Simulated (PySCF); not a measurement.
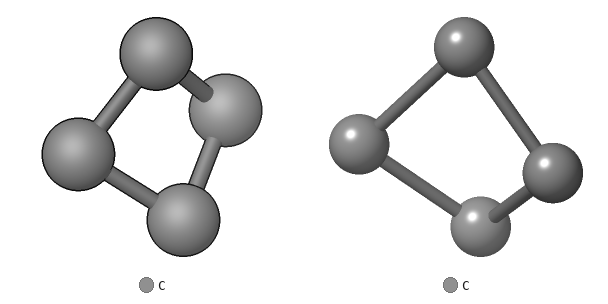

The same structure drawn twice, from different directions.

State: neutral, triplet.

Give the formula.

Answer. C₄, 4 atoms: 4 carbon.

How many atoms are distinct by symmetry?

Answer. 1: 4 C.

The parts below concern this one geometry. Atoms keep their numbers from picture to picture. The geometry was computed by an optimisation with PBE/def2-TZVP.

Electronic properties

Level of theory: UKS-based PBE, C def2-TZVP; non-relativistic; density fitting (PySCF 2.14.0).

Estimate the ideal-gas entropy at 298 K (rigid rotor, harmonic).

Answer. 252.3 J/(mol K).

Give the harmonic zero-point energy at this level.

Answer. 29.5 kJ/mol.

Estimate the ⟨S²⟩ of the determinant.

Answer. 2.013.

Estimate the mean static polarisability.

Answer. 44.5 bohr³.

Spin distribution

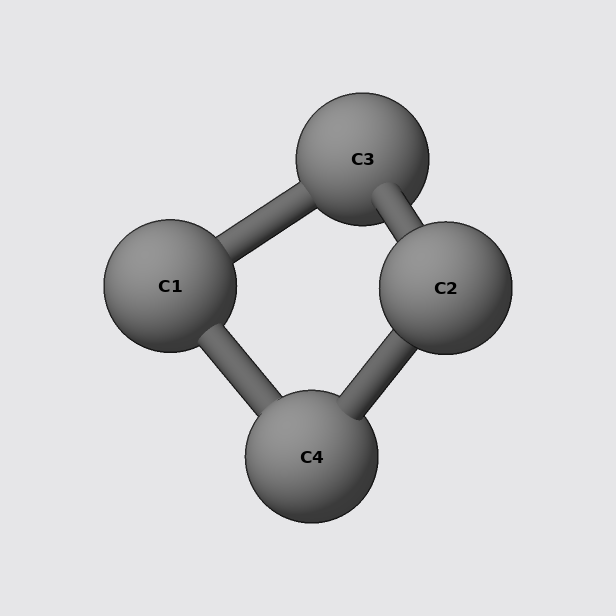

The questions are on Mulliken spin populations. Method: UKS-based PBE, C def2-TZVP; non-relativistic; density fitting (PySCF 2.14.0).

List the Mulliken spin populations.

```
atom  value (e)
  C1       0.50
  C2       0.50
  C3       0.50
  C4       0.50
```

Charges

The questions are on atomic polar tensor charges. Method: UKS-based PBE, C def2-TZVP; non-relativistic; density fitting (PySCF 2.14.0).

Give the atomic polar tensor charges atom by atom.

```
atom  value (e)
  C1       0.00
  C2       0.00
  C3       0.00
  C4       0.00
```

This isn't the lowest structure that the search found: a singlet minimum of D2h symmetry lies 81 kJ/mol lower at the level of the geometry. Mulliken values depend strongly on the basis set.

Run time: one of the runs behind this, made with PySCF (4 atoms in its input), took 21 s of wall time on 4 threads of Arm Neoverse V2. The host was shared with other jobs, which can slow a run.
